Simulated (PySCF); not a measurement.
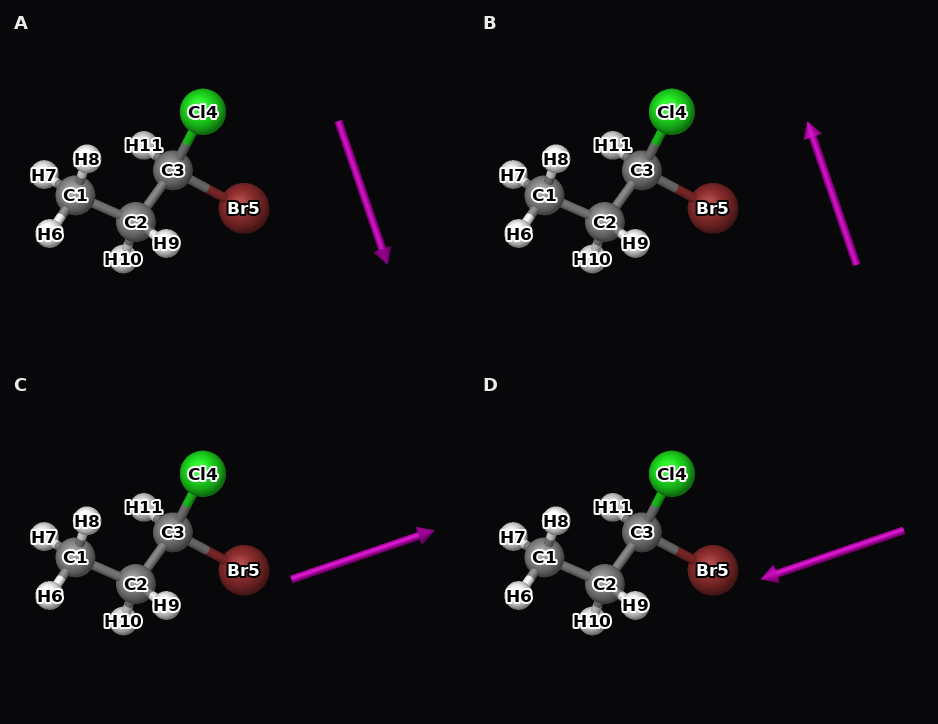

The same molecule four times, each with an arrow. The geometry was computed by an optimisation with GFN2-xTB. No frequency run is at hand to confirm it as a minimum. Method: ωB97X-D/def2-SVPD, gas phase (PySCF 2.14.0).

### Which arrow points along the dipole moment, from the negative to the positive end?

D. The dipole moment is 2.29 D; it points from the side of Br5 to the side of H6 (the outermost atoms at the two ends).

The geometry is semi-empirical. Around Br such bond lengths and angles can be off by a tenth of an ångström or more and by several degrees, and values that hang on the shape move with them.

The TDDFT wB97X-D/def2-SVPD run behind this (11 atoms in its input) took 28 s on one thread (processor not recorded).
